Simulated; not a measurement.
C3H6FIn (SMILES C=C[CH2][InH][F])

```yaml
atoms:
  - { symbol: C, position_ang: [-1.4380, 0.7767, -0.8894] }
  - { symbol: C, position_ang: [-0.5844, -0.2450, -0.8678] }
  - { symbol: C, position_ang: [0.8491, -0.1695, -0.4974] }
  - { symbol: In, position_ang: [0.9616, -0.6487, 1.6005] }
  - { symbol: F, position_ang: [1.4845, 0.9885, 2.5614] }
  - { symbol: H, position_ang: [-1.1209, 1.7877, -0.6525] }
  - { symbol: H, position_ang: [-2.4780, 0.6338, -1.1554] }
  - { symbol: H, position_ang: [-0.9616, -1.2363, -1.1156] }
  - { symbol: H, position_ang: [1.2541, 0.8395, -0.5838] }
  - { symbol: H, position_ang: [1.4650, -0.8638, -1.0695] }
  - { symbol: H, position_ang: [0.6340, -1.9199, 2.6902] }
```

Geometry: PBE0-D4/def2-TZVP; core potentials replace the inner electrons of In.

Level of theory: RKS PBE0-D4/def2-TZVPP.

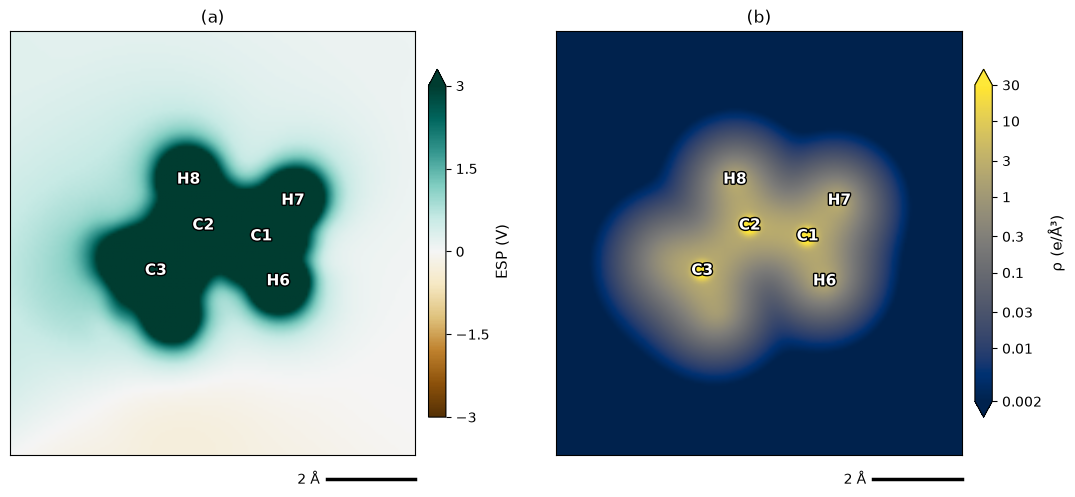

Figure 1. (a) electrostatic potential; (b) electron density on the plane of atoms C2, C1 and H6.

Interpret the plot.

- Atoms in the plane: C and H.
- C–C (1.33 Å): the density is about 2.4 e/Å³ at the midpoint.
- C–H (1.08 Å): ρ at the midpoint is about 2.1 e/Å³.
- C–C (1.48 Å): ρ at the midpoint is about 1.8 e/Å³.
- In this plane, outside the dense part of the molecule, the potential is most negative (−0.3 V) near H9, which lies off the plane.

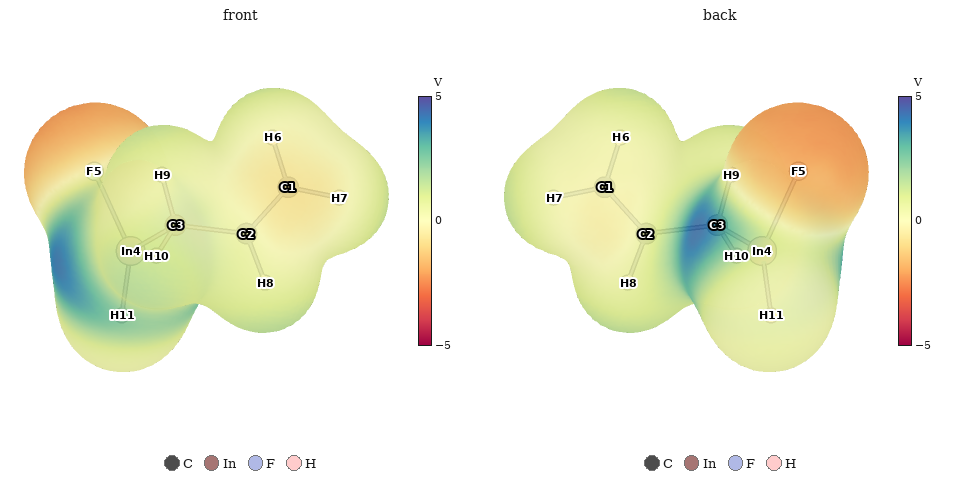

Figure 2. The electrostatic potential painted on the density surface at 0.004 e/bohr³, seen from the front and from behind; red is negative and blue positive.

Which sites attract a positive test charge, and which a negative one?

A positive charge is drawn to the negative regions and a negative charge to the positive ones. The most negative region (about −2.2 V) lies over F5, the most positive (about +4.2 V) over In4.

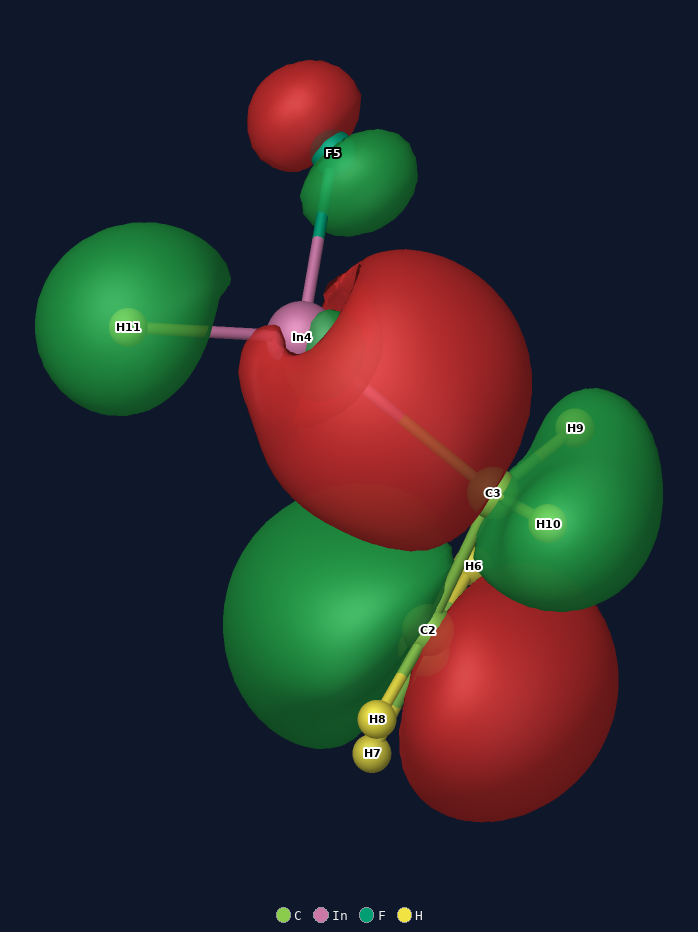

Figure 3. One frontier orbital at ±0.08 Å⁻³ᐟ² (green and red are the two phases), seen at an oblique angle.

Which orbital is it: HOMO or LUMO?

The HOMO, at −6.93 eV. Its weight (Hirshfeld) is mainly on C1 (about 30 %), C2 (about 20 %), C3 (about 15 %) and In4 (about 15 %).

Timing: the PBE0-D4/def2-TZVPP single point behind this (11 atoms in its input) took 2.9 s of wall time on 4 threads of Arm Neoverse V2. Command: `dft run in.yaml --threads 4 --pin off --events-out ev --progress --plain --max-ram 10444MiB`. The host was shared, so the time is rough. The program was a development build.
